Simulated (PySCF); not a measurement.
## Geometry relaxation, with input and output: Si₂H₅Cl

The run: geometry relaxation of Si₂H₅Cl. Method and program: RKS PBE0-D4/def2-TZVP, density fitting (PySCF 2.14.0).

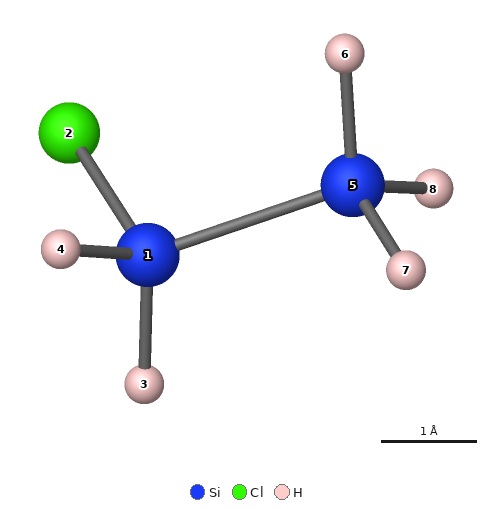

Fig. 1: The starting structure (ball-and-stick view, seen at a tilt; atoms are numbered from 1 in the order of the input). Bond lengths as drawn: Cl–Si 2.09 Å, H–Si 1.48 to 1.49 Å and Si–Si 2.34 Å.

### Input
```python
import json, numpy as np
from pyscf import gto, scf, dft, mp, cc
EV, BOHR = 27.211386245988, 0.529177210903
mol = gto.M(atom="""
Si -1.072868 0.556518 0.156730
Cl -0.138145 2.040481 -0.980812
H -1.933964 -0.209092 -0.775611
H -1.922720 1.278542 1.135233
Si 0.571445 -0.747524 1.187657
H 1.398462 0.131609 2.053805
H -0.104278 -1.772961 2.027089
H 1.416448 -1.400909 0.159919
""", basis="def2-tzvp", charge=0, spin=0, max_memory=8670, verbose=0)
def mean_field(mol, dm=None):
    mf = dft.RKS(mol, xc="pbe0").density_fit()
    mf.conv_tol = 1e-9; mf.grids.level = 4
    mf.kernel(dm0=dm)
    if not mf.converged: mf = mf.newton().run(mf.mo_coeff, mf.mo_occ)
    assert mf.converged
    return mf
def d4(mol):
    from pyscf.dispersion.dftd4 import DFTD4Dispersion
    real = gto.M(atom=[(mol.atom_pure_symbol(i), mol.atom_coord(i)) for i in range(8)], unit='B', charge=mol.charge, spin=None, basis='def2-svp', verbose=0)
    r = DFTD4Dispersion(real, xc="pbe0", atm=True).get_dispersion(grad=True); return r["energy"], r["gradient"]
def energy_and_gradient(mol, dm=None):
    mf = mean_field(mol, dm); e, g = d4(mol)
    return mf, (mf.e_tot + e) * EV, (mf.nuc_grad_method().kernel()[:8] + g) * EV / BOHR
out = {}
# rational-function steps on a BFGS-updated Hessian; the first Hessian (eV/A^2) comes from GFN2-xTB
H = np.load("h0.npy"); x = mol.atom_coords(unit="A").ravel(); dm = old = None; trust = 0.2; steps = []
for it in range(90):
    mol.set_geom_(x.reshape(-1, 3), unit="A"); mf, e, g = energy_and_gradient(mol, dm); g = g.ravel(); dm = mf.make_rdm1()
    print(f"relax step {it + 1}: E = {e:.6f} eV, largest force component {abs(g).max():.4f} eV/A", flush=True); steps.append([e, x.reshape(-1, 3).tolist(), (-g).reshape(-1, 3).tolist()])
    if abs(g).max() < 0.008: out['converged'] = True; break
    if old is not None:
        s, z = x - old[0], g - old[1]
        if s @ z > 1e-8: H = H + np.outer(z, z) / (s @ z) - np.outer(H @ s, H @ s) / (s @ H @ s)
        trust = max(0.03, trust / 2) if e > old[2] + 1e-4 else min(0.35, trust * 1.3)
    w, V = np.linalg.eigh(H); w = np.maximum(abs(w), 0.08); f = V.T @ g; M = np.diag(np.append(w, 0.0)); M[-1, :-1] = M[:-1, -1] = f
    dx = V @ (-f / (w - np.linalg.eigvalsh(M)[0])); big = np.linalg.norm(dx.reshape(-1, 3), axis=1).max(); dx *= min(1, trust / big)
    old = (x, g, e); x = x + dx
out.update(energy=e, forces=steps[-1][2], positions=steps[-1][1], steps=steps)
out['s2'] = mf.spin_square()[0]; out['nelec'] = mol.nelec
print(f"Total energy {out['energy']:.6f} eV, <S^2> {out['s2']:.4f}")
json.dump(out, open("out.json", "w"), default=float)
```

Launch command:
```bash
OMP_NUM_THREADS=4 python run.py
```

### The program's output
```
relax step 1: E = -28350.594583 eV, largest force component 0.4335 eV/A
relax step 2: E = -28350.600519 eV, largest force component 0.2948 eV/A
relax step 3: E = -28350.604656 eV, largest force component 0.0296 eV/A
relax step 4: E = -28350.604751 eV, largest force component 0.0053 eV/A
```

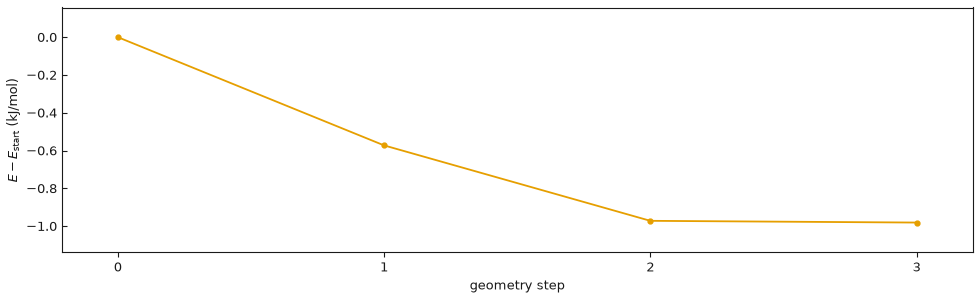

Fig. 2: Progress of the relaxation, step by step (the first geometry is step 0 here and step 1 in the log).

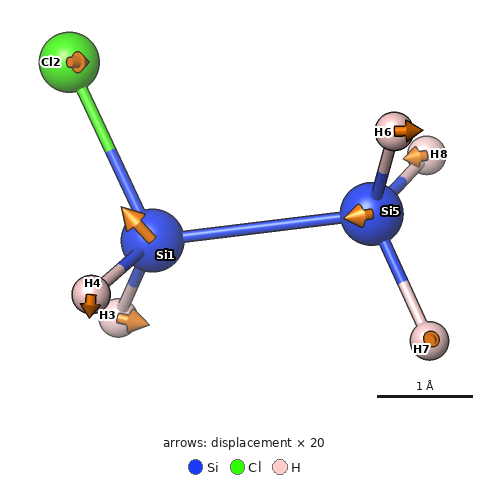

Fig. 3: The starting structure with the displacements as orange arrows, magnified 20 times (ball-and-stick view, seen on its broad side). The two geometries are laid on each other by the best rigid fit. After 3 geometry steps the energy has fallen by 0.98 kJ/mol. The largest force component goes from 0.43 to 0.0053 eV/Å. The largest move after the best rigid fit is that of Si1, 0.025 Å. Largest moves by element: Si 0.025 Å, H 0.018 Å, Cl 0.014 Å. Distances before and after: Si1–Cl2 2.090 → 2.064 Å. Among the angles that change: Cl2–Si1–H4 105.6° → 107.6°. (Atoms are counted from 1 in the order of the input.)

```
Total energy -28350.604751 eV, <S^2> 0.0000
```

### Trajectory as extended XYZ (Å, eV, eV/Å), 4 frames, from step=1 to step=4
```
8
Properties=species:S:1:pos:R:3:forces:R:3 step=1 energy=-28350.59458
Si   -1.0729    0.5565    0.1567    0.2031   0.4335  -0.2771
Cl   -0.1381    2.0405   -0.9808   -0.1159  -0.2823   0.1869
H    -1.9340   -0.2091   -0.7756   -0.0269  -0.0683   0.0201
H    -1.9227    1.2785    1.1352   -0.0307  -0.0744   0.0543
Si    0.5714   -0.7475    1.1877   -0.1298   0.0886   0.0382
H     1.3985    0.1316    2.0538    0.0255  -0.0234  -0.0077
H    -0.1043   -1.7730    2.0271    0.0407  -0.0403   0.0006
H     1.4164   -1.4009    0.1599    0.0339  -0.0335  -0.0153
8
Properties=species:S:1:pos:R:3:forces:R:3 step=2 energy=-28350.60052
Si   -1.0611    0.5902    0.1388   -0.2170  -0.2948   0.2170
Cl   -0.1353    2.0273   -0.9829    0.1366   0.2322  -0.1731
H    -1.9239   -0.2205   -0.7608    0.0223   0.0332  -0.0019
H    -1.9285    1.2585    1.1447    0.0205   0.0253  -0.0391
Si    0.5549   -0.7328    1.1865    0.0531   0.0038  -0.0207
H     1.4049    0.1240    2.0534    0.0080  -0.0030   0.0091
H    -0.1028   -1.7741    2.0199   -0.0243  -0.0020   0.0087
H     1.4055   -1.3963    0.1639    0.0007   0.0053  -0.0002
8
Properties=species:S:1:pos:R:3:forces:R:3 step=3 energy=-28350.60466
Si   -1.0694    0.5812    0.1461    0.0272   0.0143  -0.0253
Cl   -0.1254    2.0267   -0.9902   -0.0261  -0.0296   0.0257
H    -1.9296   -0.2191   -0.7620    0.0028   0.0039  -0.0003
H    -1.9314    1.2717    1.1380   -0.0035   0.0117  -0.0009
Si    0.5577   -0.7345    1.1887    0.0094  -0.0100   0.0018
H     1.4096    0.1213    2.0548   -0.0024   0.0010   0.0012
H    -0.1037   -1.7738    2.0238   -0.0008   0.0030  -0.0010
H     1.4047   -1.3976    0.1632   -0.0068   0.0056  -0.0012
8
Properties=species:S:1:pos:R:3:forces:R:3 step=4 energy=-28350.60475
Si   -1.0691    0.5797    0.1470   -0.0006   0.0051  -0.0011
Cl   -0.1304    2.0257   -0.9883    0.0053   0.0025  -0.0048
H    -1.9281   -0.2205   -0.7619   -0.0012  -0.0036   0.0014
H    -1.9321    1.2740    1.1357   -0.0027  -0.0032   0.0035
Si    0.5591   -0.7351    1.1890   -0.0050   0.0022   0.0020
H     1.4093    0.1208    2.0565    0.0014  -0.0009   0.0000
H    -0.1024   -1.7754    2.0227    0.0024  -0.0016  -0.0015
H     1.4045   -1.3940    0.1600    0.0003  -0.0005   0.0003
```

### Results in brief

- outcome: converged
- total energy: −28350.6048 eV
- largest force (length of the vector) at the end: 0.008 eV/Å
- hardware: 4 threads of Intel Xeon @ 2.50GHz, 180 GiB of memory available, shared host
- wall time: 66 s (CPU time 3.5 min)
- peak memory: 1.3 GiB
